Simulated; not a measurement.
## Molecular dynamics, with input and output: CH$_{6}$FNSSi (part 2 of 2)

CH$_{6}$FNSSi, SMILES N[SiH2]C(F)S; RKS r2SCAN/6-31G*. The geometry comes from this level: PBE0-D4/def2-TZVP.

Geometry of the input (Å):
```
N  0.2489  1.4110  0.7404
Si -0.8499  0.1909  0.2494
C  0.0794  -1.3056  -0.4677
F  0.6250  -2.0590  0.5748
S  1.3205  -0.7956  -1.6455
H  0.6677  1.4146  1.6549
H  0.2225  2.3295  0.3331
H  -1.7114  0.7430  -0.8249
H  -1.6603  -0.3153  1.3888
H  -0.5970  -1.9652  -1.0216
H  1.7198  0.2947  -0.9613
```

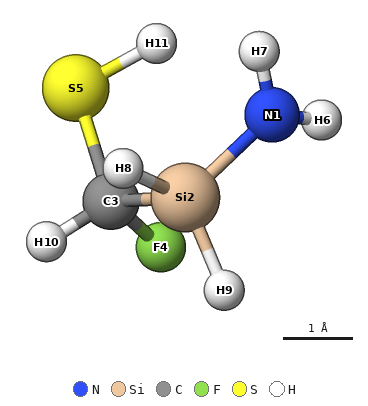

*The geometry at step 20 of the log (ball-and-stick view, seen at a tilt; atoms are numbered from 1 in the order of the input).*

### Trajectory as extended XYZ, continued
```
11
Properties=species:S:1:pos:R:3:forces:R:3 step=10 time_fs=10.0 energy=-24049.33717 temperature=109.7
N     0.2061    1.3911    0.7571   -0.1530   0.0229  -0.1004
Si   -0.8315    0.1820    0.2479   -1.9032  -0.0647   0.9734
C     0.0537   -1.2675   -0.4308    0.2855  -0.9725  -1.3841
F     0.6213   -2.0414    0.5670    0.0393  -0.2907   0.4730
S     1.3350   -0.8012   -1.6569   -0.3475   0.2466   0.3259
H     0.7720    1.3855    1.5574    0.7840  -0.1035   1.3052
H     0.3562    2.1797    0.1990    0.2759   1.4433  -0.8683
H    -1.7627    0.7154   -0.7720    0.1103   0.1028  -0.2516
H    -1.7094   -0.3054    1.3887    0.4052   0.0255  -0.2936
H    -0.7022   -1.8629   -0.9782    0.3680  -0.2522   0.0051
H     1.6873    0.3065   -0.9455    0.1354  -0.1574  -0.1847
11
Properties=species:S:1:pos:R:3:forces:R:3 step=11 time_fs=11.0 energy=-24049.30455 temperature=86.8
N     0.2064    1.3957    0.7600   -0.8217  -0.7421  -0.1444
Si   -0.8328    0.1808    0.2484   -1.7669   0.0670   1.0746
C     0.0508   -1.2665   -0.4327    0.6388  -0.8625  -1.1522
F     0.6212   -2.0407    0.5677    0.0258  -0.2376   0.4472
S     1.3362   -0.8014   -1.6577   -0.4117   0.1168   0.2510
H     0.7735    1.3711    1.5475    1.1371  -0.0611   1.7010
H     0.3653    2.1569    0.1883    0.4763   2.0307  -1.2669
H    -1.7573    0.7145   -0.7729    0.0606   0.1238  -0.2788
H    -1.7075   -0.3105    1.3908    0.4071   0.0447  -0.3092
H    -0.6924   -1.8642   -0.9690    0.0948  -0.4327  -0.2209
H     1.6910    0.3017   -0.9520    0.1598  -0.0470  -0.1014
11
Properties=species:S:1:pos:R:3:forces:R:3 step=12 time_fs=12.0 energy=-24049.35711 temperature=126.8
N     0.2062    1.3998    0.7627   -0.5921  -0.4008  -0.0764
Si   -0.8347    0.1796    0.2492   -1.5903   0.2010   1.0626
C     0.0484   -1.2662   -0.4355    0.9405  -0.7534  -0.9211
F     0.6211   -2.0401    0.5686    0.0172  -0.1807   0.4197
S     1.3372   -0.8015   -1.6585   -0.4677  -0.0324   0.1548
H     0.7858    1.3561    1.5540    0.8235   0.0225   1.1410
H     0.3789    2.1536    0.1655    0.4526   1.4740  -0.8119
H    -1.7514    0.7148   -0.7765    0.0248   0.1311  -0.2787
H    -1.7018   -0.3152    1.3899    0.3580   0.0406  -0.2647
H    -0.6816   -1.8697   -0.9619   -0.1487  -0.5801  -0.4217
H     1.6962    0.2963   -0.9595    0.1821   0.0781  -0.0036
11
Properties=species:S:1:pos:R:3:forces:R:3 step=13 time_fs=13.0 energy=-24049.41603 temperature=173.3
N     0.2056    1.4037    0.7654    0.2022   0.4910  -0.0047
Si   -0.8372    0.1784    0.2504   -1.3767   0.3408   0.9374
C     0.0467   -1.2666   -0.4391    1.0932  -0.7240  -0.7612
F     0.6210   -2.0395    0.5697    0.0130  -0.1218   0.3897
S     1.3381   -0.8017   -1.6592   -0.5048  -0.1675   0.0592
H     0.8060    1.3413    1.5713    0.1215   0.1562   0.0685
H     0.3969    2.1643    0.1349    0.2523   0.3139   0.1598
H    -1.7452    0.7164   -0.7827    0.0082   0.1231  -0.2465
H    -1.6926   -0.3195    1.3865    0.2634   0.0153  -0.1640
H    -0.6723   -1.8806   -0.9589   -0.2658  -0.6122  -0.5248
H     1.7031    0.2917   -0.9670    0.1934   0.1851   0.0866
11
Properties=species:S:1:pos:R:3:forces:R:3 step=14 time_fs=14.0 energy=-24049.40845 temperature=169.9
N     0.2052    1.4078    0.7681    0.9485   1.2026   0.0364
Si   -0.8401    0.1774    0.2520   -1.1276   0.4909   0.7179
C     0.0459   -1.2675   -0.4433    1.0517  -0.8188  -0.7068
F     0.6209   -2.0391    0.5709    0.0115  -0.0628   0.3554
S     1.3388   -0.8019   -1.6599   -0.5122  -0.2546  -0.0140
H     0.8274    1.3280    1.5894   -0.5186   0.2915  -0.8701
H     0.4173    2.1781    0.1059    0.0269  -0.6825   1.0291
H    -1.7389    0.7191   -0.7913    0.0109   0.1010  -0.1825
H    -1.6809   -0.3237    1.3815    0.1344  -0.0260  -0.0188
H    -0.6655   -1.8975   -0.9608   -0.2105  -0.4830  -0.4938
H     1.7119    0.2889   -0.9737    0.1850   0.2416   0.1472
11
Properties=species:S:1:pos:R:3:forces:R:3 step=15 time_fs=15.0 energy=-24049.37958 temperature=148.9
N     0.2054    1.4128    0.7708    1.3215   1.4661   0.0283
Si   -0.8434    0.1765    0.2538   -0.8512   0.6476   0.4395
C     0.0460   -1.2690   -0.4480    0.8573  -1.0098  -0.7311
F     0.6208   -2.0386    0.5724    0.0106  -0.0061   0.3153
S     1.3394   -0.8021   -1.6605   -0.4831  -0.2725  -0.0518
H     0.8438    1.3175    1.5991   -0.8686   0.3805  -1.3669
H     0.4379    2.1853    0.0867   -0.1305  -1.2069   1.5008
H    -1.7326    0.7228   -0.8016    0.0272   0.0687  -0.0938
H    -1.6679   -0.3281    1.3764   -0.0116  -0.0745   0.1490
H    -0.6608   -1.9189   -0.9675   -0.0228  -0.2208  -0.3538
H     1.7225    0.2884   -0.9789    0.1511   0.2279   0.1645
11
Properties=species:S:1:pos:R:3:forces:R:3 step=16 time_fs=16.0 energy=-24049.39472 temperature=162.0
N     0.2065    1.4188    0.7735    1.2394   1.2893  -0.0355
Si   -0.8470    0.1759    0.2557   -0.5645   0.7970   0.1495
C     0.0467   -1.2714   -0.4534    0.6045  -1.2143  -0.7694
F     0.6208   -2.0382    0.5740    0.0085   0.0449   0.2689
S     1.3398   -0.8025   -1.6612   -0.4177  -0.2218  -0.0543
H     0.8519    1.3107    1.5957   -0.8786   0.3968  -1.3693
H     0.4573    2.1810    0.0819   -0.1848  -1.2412   1.5259
H    -1.7260    0.7272   -0.8128    0.0478   0.0315   0.0079
H    -1.6551   -0.3332    1.3726   -0.1505  -0.1179   0.3077
H    -0.6562   -1.9425   -0.9776    0.2034   0.0898  -0.1710
H     1.7345    0.2901   -0.9826    0.0925   0.1460   0.1395
11
Properties=species:S:1:pos:R:3:forces:R:3 step=17 time_fs=17.0 energy=-24049.45579 temperature=210.8
N     0.2084    1.4257    0.7762    0.6771   0.7179  -0.1302
Si   -0.8508    0.1755    0.2577   -0.2897   0.9163  -0.1019
C     0.0480   -1.2748   -0.4594    0.3805  -1.3459  -0.7604
F     0.6207   -2.0377    0.5758    0.0047   0.0869   0.2171
S     1.3402   -0.8029   -1.6619   -0.3242  -0.1236  -0.0344
H     0.8516    1.3076    1.5792   -0.5452   0.3220  -0.8913
H     0.4749    2.1648    0.0917   -0.1077  -0.8066   1.0957
H    -1.7189    0.7319   -0.8240    0.0624  -0.0041   0.1087
H    -1.6436   -0.3395    1.3719   -0.2555  -0.1406   0.4205
H    -0.6498   -1.9652   -0.9894    0.3805   0.3586  -0.0097
H     1.7473    0.2931   -0.9850    0.0169   0.0191   0.0860
11
Properties=species:S:1:pos:R:3:forces:R:3 step=18 time_fs=18.0 energy=-24049.49889 temperature=244.4
N     0.2108    1.4331    0.7788   -0.3467  -0.1826  -0.1925
Si   -0.8547    0.1754    0.2597   -0.0470   0.9802  -0.2749
C     0.0495   -1.2792   -0.4659    0.2358  -1.3486  -0.6687
F     0.6206   -2.0372    0.5777   -0.0004   0.1174   0.1617
S     1.3404   -0.8034   -1.6627   -0.2153  -0.0099  -0.0111
H     0.8460    1.3077    1.5541    0.0932   0.1471  -0.0062
H     0.4915    2.1409    0.1119    0.1284   0.0525   0.2258
H    -1.7112    0.7365   -0.8341    0.0626  -0.0322   0.1954
H    -1.6346   -0.3471    1.3751   -0.3049  -0.1290   0.4567
H    -0.6396   -1.9845   -1.0012    0.4576   0.5238   0.0893
H     1.7604    0.2964   -0.9865   -0.0633  -0.1186   0.0245
11
Properties=species:S:1:pos:R:3:forces:R:3 step=19 time_fs=19.0 energy=-24049.47108 temperature=223.7
N     0.2130    1.4404    0.7813   -1.5609  -1.1683  -0.1569
Si   -0.8586    0.1757    0.2616    0.1535   0.9693  -0.3518
C     0.0512   -1.2848   -0.4730    0.1880  -1.2006  -0.4833
F     0.6206   -2.0366    0.5796   -0.0063   0.1350   0.1046
S     1.3405   -0.8039   -1.6634   -0.1048   0.0875  -0.0025
H     0.8414    1.3091    1.5291    0.8257  -0.0901   0.9927
H     0.5093    2.1175    0.1344    0.4713   1.0711  -0.8476
H    -1.7029    0.7408   -0.8424    0.0429  -0.0481   0.2574
H    -1.6286   -0.3560    1.3827   -0.2911  -0.0772   0.4041
H    -0.6251   -1.9987   -1.0121    0.4170   0.5551   0.1080
H     1.7728    0.2985   -0.9879   -0.1352  -0.2336  -0.0248
11
Properties=species:S:1:pos:R:3:forces:R:3 step=20 time_fs=20.0 energy=-24049.43142 temperature=195.2
N     0.2141    1.4468    0.7837   -2.2537  -1.7032  -0.0643
Si   -0.8624    0.1763    0.2633    0.3147   0.8763  -0.3409
C     0.0531   -1.2912   -0.4805    0.2329  -0.9060  -0.2092
F     0.6205   -2.0360    0.5816   -0.0126   0.1399   0.0463
S     1.3406   -0.8043   -1.6641   -0.0042   0.1445  -0.0212
H     0.8447    1.3097    1.5135    1.1969  -0.2727   1.5311
H     0.5317    2.1043    0.1487    0.6721   1.6156  -1.5020
H    -1.6942    0.7447   -0.8481    0.0015  -0.0491   0.2878
H    -1.6253   -0.3655    1.3942   -0.2236   0.0086   0.2747
H    -0.6066   -2.0077   -1.0221    0.2643   0.4474   0.0448
H     1.7840    0.2984   -0.9894   -0.1883  -0.3012  -0.0471
11
Properties=species:S:1:pos:R:3:forces:R:3 step=21 time_fs=21.0 energy=-24049.46429 temperature=219.1
N     0.2137    1.4521    0.7860   -1.8017  -1.4075  -0.0305
Si   -0.8662    0.1772    0.2649    0.4498   0.7104  -0.2696
C     0.0552   -1.2985   -0.4882    0.3467  -0.4960   0.1319
F     0.6204   -2.0353    0.5837   -0.0192   0.1339  -0.0134
S     1.3407   -0.8047   -1.6648    0.0784   0.1482  -0.0728
H     0.8594    1.3076    1.5125    0.8694  -0.2902   1.2230
H     0.5604    2.1066    0.1486    0.4493   1.2075  -1.2332
H    -1.6855    0.7481   -0.8512   -0.0595  -0.0347   0.2847
H    -1.6241   -0.3750    1.4083   -0.1248   0.1131   0.0993
H    -0.5856   -2.0124   -1.0316    0.0271   0.2236  -0.0848
H     1.7933    0.2954   -0.9914   -0.2155  -0.3083  -0.0348
11
Properties=species:S:1:pos:R:3:forces:R:3 step=22 time_fs=22.0 energy=-24049.50275 temperature=247.1
N     0.2120    1.4564    0.7883   -0.5188  -0.6180  -0.0411
Si   -0.8698    0.1784    0.2665    0.5753   0.4986  -0.1703
C     0.0575   -1.3061   -0.4958    0.4780  -0.0387   0.4943
F     0.6204   -2.0345    0.5857   -0.0267   0.1197  -0.0758
S     1.3409   -0.8051   -1.6656    0.1388   0.0973  -0.1558
H     0.8824    1.3028    1.5233    0.0675  -0.1687   0.3646
H     0.5935    2.1205    0.1368   -0.1096   0.2069  -0.3563
H    -1.6774    0.7511   -0.8515   -0.1340  -0.0071   0.2518
H    -1.6242   -0.3835    1.4234   -0.0198   0.2180  -0.0850
H    -0.5643   -2.0149   -1.0419   -0.2372  -0.0545  -0.2385
H     1.8006    0.2895   -0.9937   -0.2136  -0.2535   0.0118
11
Properties=species:S:1:pos:R:3:forces:R:3 step=23 time_fs=23.0 energy=-24049.46231 temperature=215.3
N     0.2099    1.4603    0.7906    0.7658   0.0834  -0.0303
Si   -0.8732    0.1797    0.2680    0.7029   0.2791  -0.0714
C     0.0602   -1.3137   -0.5029    0.5488   0.3619   0.8038
F     0.6203   -2.0337    0.5877   -0.0345   0.1002  -0.1409
S     1.3411   -0.8054   -1.6664    0.1776   0.0018  -0.2623
H     0.9061    1.2964    1.5376   -0.7173  -0.0185  -0.4685
H     0.6255    2.1363    0.1215   -0.6721  -0.7101   0.4777
H    -1.6706    0.7541   -0.8494   -0.2131   0.0288   0.1979
H    -1.6244   -0.3898    1.4376    0.0705   0.3070  -0.2458
H    -0.5453   -2.0180   -1.0545   -0.4448  -0.2862  -0.3459
H     1.8058    0.2811   -0.9959   -0.1839  -0.1472   0.0857
11
Properties=species:S:1:pos:R:3:forces:R:3 step=24 time_fs=24.0 energy=-24049.38502 temperature=153.6
N     0.2084    1.4643    0.7929    1.5544   0.4355  -0.0088
Si   -0.8763    0.1812    0.2694    0.8362   0.0901   0.0044
C     0.0634   -1.3211   -0.5094    0.4858   0.6043   0.9828
F     0.6201   -2.0328    0.5896   -0.0413   0.0778  -0.2072
S     1.3413   -0.8057   -1.6673    0.2005  -0.1172  -0.3779
H     0.9229    1.2898    1.5474   -1.1970   0.0853  -0.9589
H     0.6511    2.1453    0.1108   -1.0324  -1.2255   0.9521
H    -1.6658    0.7574   -0.8454   -0.2865   0.0650   0.1351
H    -1.6240   -0.3932    1.4495    0.1322   0.3681  -0.3608
H    -0.5305   -2.0237   -1.0704   -0.5179  -0.3717  -0.3336
H     1.8093    0.2713   -0.9973   -0.1339  -0.0116   0.1728
11
Properties=species:S:1:pos:R:3:forces:R:3 step=25 time_fs=25.0 energy=-24049.35175 temperature=126.0
N     0.2080    1.4685    0.7951    1.7207   0.4192  -0.0082
Si   -0.8792    0.1826    0.2709    0.9711  -0.0391   0.0386
C     0.0670   -1.3280   -0.5152    0.2718   0.6535   0.9993
F     0.6200   -2.0319    0.5914   -0.0454   0.0539  -0.2716
S     1.3416   -0.8061   -1.6683    0.2182  -0.2298  -0.4822
H     0.9283    1.2840    1.5480   -1.3010   0.1159  -1.0380
H     0.6668    2.1426    0.1092   -1.1361  -1.3058   1.0235
H    -1.6637    0.7612   -0.8401   -0.3438   0.0928   0.0775
H    -1.6223   -0.3931    1.4580    0.1577   0.3941  -0.4172
H    -0.5207   -2.0331   -1.0895   -0.4359  -0.2760  -0.1753
H     1.8115    0.2614   -0.9970   -0.0773   0.1213   0.2535
11
Properties=species:S:1:pos:R:3:forces:R:3 step=26 time_fs=26.0 energy=-24049.38040 temperature=147.3
N     0.2087    1.4730    0.7974    1.2439   0.0655  -0.0278
Si   -0.8817    0.1841    0.2723    1.0996  -0.0949   0.0142
C     0.0708   -1.3343   -0.5201   -0.0382   0.5661   0.8921
F     0.6199   -2.0309    0.5931   -0.0457   0.0294  -0.3303
S     1.3420   -0.8065   -1.6694    0.2438  -0.3024  -0.5520
H     0.9212    1.2793    1.5386   -1.0261   0.0602  -0.7114
H     0.6716    2.1274    0.1174   -0.9643  -0.9717   0.6957
H    -1.6649    0.7660   -0.8340   -0.3759   0.1047   0.0382
H    -1.6191   -0.3892    1.4624    0.1450   0.3820  -0.4088
H    -0.5151   -2.0451   -1.1102   -0.2511  -0.0546   0.0845
H     1.8130    0.2527   -0.9944   -0.0308   0.2157   0.3055
11
Properties=species:S:1:pos:R:3:forces:R:3 step=27 time_fs=27.0 energy=-24049.41281 temperature=171.0
N     0.2103    1.4776    0.7996    0.1377  -0.5814  -0.0263
Si   -0.8839    0.1855    0.2738    1.2129  -0.0811  -0.0814
C     0.0745   -1.3402   -0.5243   -0.3574   0.4440   0.7410
F     0.6197   -2.0299    0.5946   -0.0418   0.0043  -0.3798
S     1.3424   -0.8070   -1.6707    0.2876  -0.3089  -0.5681
H     0.9043    1.2752    1.5225   -0.3986  -0.0901  -0.0174
H     0.6672    2.1030    0.1323   -0.5015  -0.2512  -0.0299
H    -1.6697    0.7718   -0.8276   -0.3771   0.0967   0.0254
H    -1.6145   -0.3816    1.4630    0.0954   0.3327  -0.3356
H    -0.5118   -2.0576   -1.1302   -0.0484   0.1913   0.3615
H     1.8141    0.2460   -0.9887   -0.0086   0.2439   0.3106
11
Properties=species:S:1:pos:R:3:forces:R:3 step=28 time_fs=28.0 energy=-24049.38146 temperature=145.5
N     0.2120    1.4818    0.8018   -1.3466  -1.3638   0.0365
Si   -0.8856    0.1868    0.2753    1.3033  -0.0172  -0.2510
C     0.0780   -1.3457   -0.5279   -0.6157   0.3726   0.6175
F     0.6195   -2.0290    0.5959   -0.0339  -0.0212  -0.4172
S     1.3429   -0.8076   -1.6722    0.3520  -0.2428  -0.5233
H     0.8836    1.2702    1.5062    0.4221  -0.3019   0.8597
H     0.6580    2.0761    0.1469    0.1639   0.6804  -1.0017
H    -1.6782    0.7785   -0.8210   -0.3466   0.0691   0.0406
H    -1.6090   -0.3709    1.4603    0.0147   0.2511  -0.2040
H    -0.5091   -2.0683   -1.1467    0.1029   0.3752   0.5801
H     1.8152    0.2417   -0.9802   -0.0161   0.1983   0.2628
11
Properties=species:S:1:pos:R:3:forces:R:3 step=29 time_fs=29.0 energy=-24049.31867 temperature=98.0
N     0.2128    1.4850    0.8041   -2.4606  -1.8991   0.0964
Si   -0.8869    0.1882    0.2766    1.3638   0.0681  -0.4801
C     0.0809   -1.3510   -0.5310   -0.7762   0.3972   0.5639
F     0.6192   -2.0280    0.5970   -0.0219  -0.0466  -0.4408
S     1.3435   -0.8083   -1.6738    0.4293  -0.1206  -0.4261
H     0.8669    1.2623    1.4981    1.0312  -0.4459   1.4669
H     0.6504    2.0557    0.1519    0.6919   1.3296  -1.6941
H    -1.6899    0.7859   -0.8139   -0.2889   0.0265   0.0775
H    -1.6033   -0.3577    1.4557   -0.0860   0.1465  -0.0303
H    -0.5053   -2.0754   -1.1576    0.1657   0.4492   0.6953
H     1.8161    0.2392   -0.9691   -0.0483   0.0951   0.1715
11
Properties=species:S:1:pos:R:3:forces:R:3 step=30 time_fs=30.0 energy=-24049.32722 temperature=103.8
N     0.2118    1.4870    0.8064   -2.3990  -1.8353   0.0101
Si   -0.8877    0.1896    0.2778    1.3874   0.1442  -0.7335
C     0.0833   -1.3559   -0.5337   -0.8269   0.5310   0.5975
F     0.6190   -2.0271    0.5979   -0.0061  -0.0710  -0.4499
S     1.3443   -0.8090   -1.6756    0.5046   0.0246  -0.2975
H     0.8601    1.2502    1.5041    1.0170  -0.3588   1.3397
H     0.6493    2.0480    0.1406    0.6884   1.1920  -1.4943
H    -1.7044    0.7935   -0.8062   -0.2125  -0.0243   0.1245
H    -1.5985   -0.3432    1.4507   -0.1894   0.0335   0.1564
H    -0.5000   -2.0782   -1.1619    0.1284   0.3974   0.6893
H     1.8166    0.2377   -0.9563   -0.0919  -0.0335   0.0577
```

### Key numbers

```csv
quantity,value
outcome,finished
mean temperature over the second half,176 K
trajectory,"30 steps, 30 fs"
ensemble,nve
temperature in the input,300 K
time step,1 fs
potential energy (last step),−24049.3272 eV
SCF solution under orbital rotations (last step),stable
largest force (length of the vector) (last step),3.021 eV/Å
dipole moment (last step),1.40 D
wall time,28 s (CPU time 1.7 min)
peak memory,0.46 GiB
```

### Notes

So short a trajectory is not equilibrated.

Hardware used: 4 threads of Intel Xeon 6975P-C. The host was shared with other jobs. The program was a development build.
